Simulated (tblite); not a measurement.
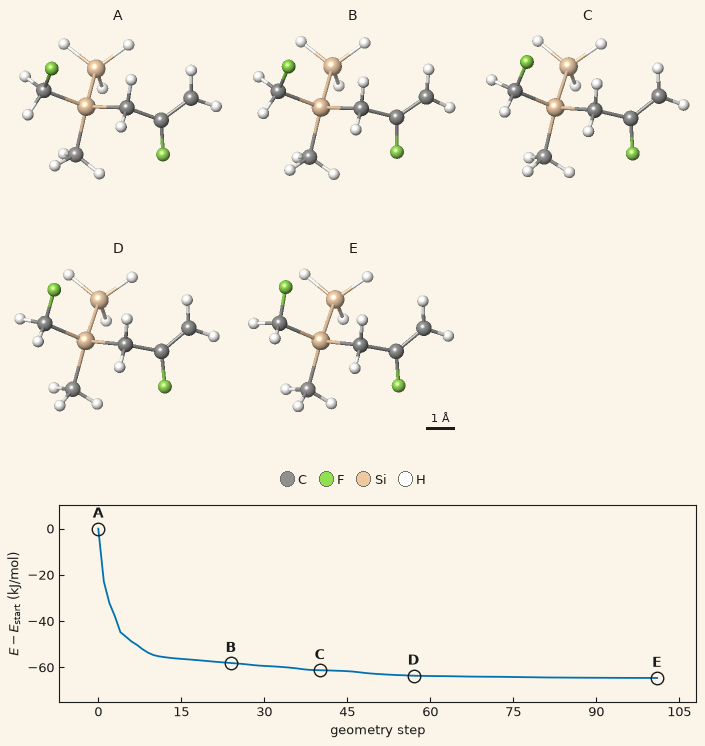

Frames of a relaxation of C$_{5}$H$_{12}$F$_{2}$Si$_{2}$, marked on the history of the run. Style: ball-and-stick. Shown at a tilt.

Method: GFN2-xTB geometry optimisation, gas phase (tblite 0.8.0). 

Q: Describe the path.

A: An H atom moves most after the best rigid fit: 0.83 Å. Largest moves by element: H 0.83 Å, F 0.82 Å, C 0.20 Å, Si 0.18 Å. Some distances before and after: Si–Si 2.227 → 2.329 Å, C–Si 1.841 → 1.937 Å, C–Si 1.868 → 1.935 Å, C–H 1.146 → 1.088 Å. Among the angles between lasting bonds that change: C–Si–C 112.8° → 103.9°, C–C–C 120.6° → 128.7°, F–C–C 120.5° → 112.6°. Among other motions, groups turn about C–Si by about 40°, C–Si by about 30°. Over 101 geometry steps the energy falls by 64.5 kJ/mol. The run took 1 s on 1 thread of Arm Neoverse V1, with other jobs on the host. From step 0 to 24: an H atom moves most (0.19 Å), energy −58.1 kJ/mol. From step 24 to 40: an H atom moves most (0.33 Å), energy −3.12 kJ/mol. From step 40 to 57: an F atom moves most (0.33 Å), energy −2.36 kJ/mol. From step 57 to 101: an F atom moves most (0.27 Å), energy −0.97 kJ/mol.

```tsv
step	E − E(0), kJ/mol
0	0.00
1	-22.83
2	-32.13
3	-37.90
4	-44.77
5	-46.72
6	-48.78
7	-50.27
8	-52.13
9	-53.63
10	-54.68
15	-56.30
20	-57.30
24	-58.09
29	-59.19
34	-59.96
39	-61.15
44	-61.48
48	-62.33
53	-63.17
58	-63.63
63	-63.79
67	-63.95
72	-64.05
77	-64.20
82	-64.36
87	-64.43
91	-64.48
96	-64.52
101	-64.54
```
